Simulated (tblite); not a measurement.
C$_{3}$H$_{12}$GaNO: frequency calculation

System: C$_{3}$H$_{12}$GaNO.
Method: GFN2-xTB harmonic vibrations, gas phase (tblite 0.8.0).

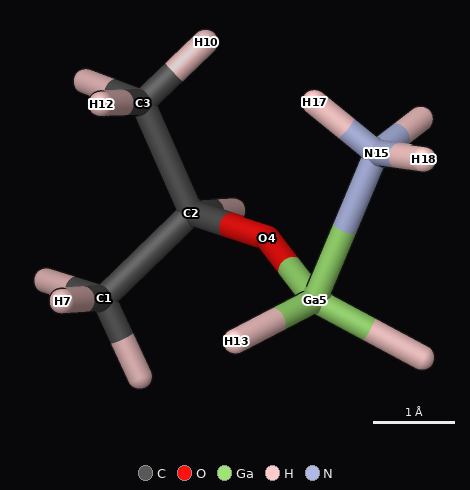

Fig. 1: The structure (stick view, seen at a tilt; atoms are numbered from 1 in the order of the input). Sticks mark near contacts.

**The input**
```
{"job": {"kind": "ir", "xc": "GFN2-xTB", "basis": "xTB"}, "charge": 0, "multiplicity": 1}
C     -0.857435     0.185077     1.279591
C     -0.539353    -0.525784    -0.033890
C     -1.286151     0.135337    -1.194550
O      0.839049    -0.521868    -0.283311
Ga     2.462278     0.030747    -0.121424
H     -0.307978    -0.290169     2.090736
H     -0.539109     1.224735     1.210875
H     -1.922766     0.143002     1.493491
H     -0.864659    -1.575550     0.042058
H     -1.057093    -0.377541    -2.126899
H     -2.358780     0.096878    -1.024248
H     -0.974466     1.175045    -1.279862
H      2.750138     1.473802     0.356072
H      3.419864    -1.124796     0.216839
N      2.838393     0.170838    -2.273391
H      2.527706    -0.733294    -2.626715
H      2.235434     0.883872    -2.680513
H      3.792162     0.329578    -2.588694
```

The first line tells a small driver script what to run in tblite; the rest is the geometry in Å.

Hardware: 1 CPU thread, shared host.

Run as:
```bash
OMP_NUM_THREADS=1 python <driver script> task.json out
```

**Log**
```
mode    cm-1     km/mol
  1      10.3     10.10
  2      40.6      3.13
  3      67.9      3.16
  4      84.3      0.13
  5      98.0     15.11
  6     198.5      0.03
  7     238.2      0.36
  8     258.5      3.19
  9     271.4     38.87
 10     313.4      2.11
 11     372.4     45.97
 12     405.1     16.35
 13     440.8     57.50
 14     456.8    101.45
 15     485.0     96.13
 16     529.8     21.01
 17     566.2    292.87
 18     725.7    314.15
 19     885.3      6.55
 20     937.0      1.39
 21     964.7      0.04
 22    1013.7     57.50
 23    1137.5     13.95
 24    1159.2     56.78
 25    1176.5    158.73
 26    1203.6    238.50
 27    1313.7     17.13
 28    1316.0     14.15
 29    1385.9      6.21
 30    1398.9      4.55
 31    1472.5      1.84
 32    1478.8     28.51
 33    1484.3      2.75
 34    1485.8      7.43
 35    1490.3     46.38
 36    1500.1      0.39
 37    1705.0    615.49
 38    1761.9    225.08
 39    2838.8     85.54
 40    3006.7     16.39
 41    3016.5     31.60
 42    3017.9     59.50
 43    3021.5     31.38
 44    3028.6     26.12
 45    3038.9     69.99
 46    3348.7     32.18
 47    3361.5     11.52
 48    3390.2     11.83
ZPE 376.243  H(298)-E 409.001  G(298)-E 280.067 kJ/mol  S 432.45 J/(mol K)
```

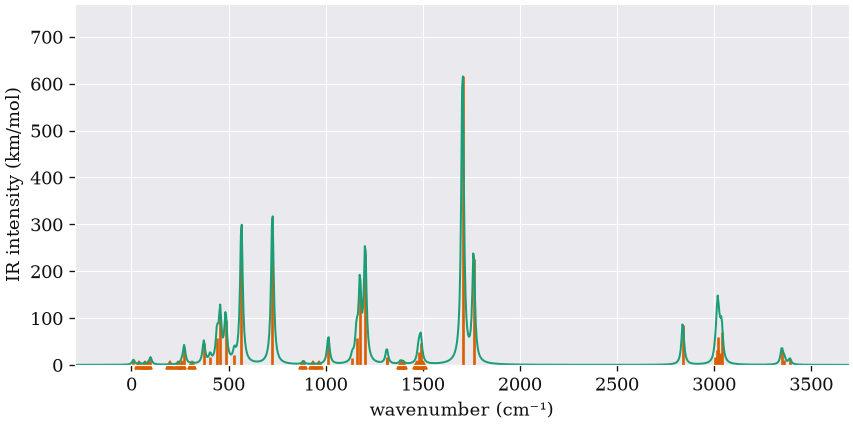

Fig. 2: Harmonic infrared spectrum, unscaled: sticks (degenerate modes added up, dark ones marked on the axis) with a Lorentzian envelope of 16 cm⁻¹ full width, scaled to the tallest stick. 48 modes from 10 to 3390 cm⁻¹, none imaginary. The strongest line is at 1705 cm⁻¹ (615 km/mol).

**Results in brief**

| quantity | value |
| --- | --- |
| outcome | converged |
| total energy | −565.0267 eV |
| zero-point energy | 89.9240 kcal/mol |
| wall time | 1.1 s |
| peak memory | 0.31 GiB |

Hardware: one thread of AMD EPYC 7R43. The machine was shared with other jobs.
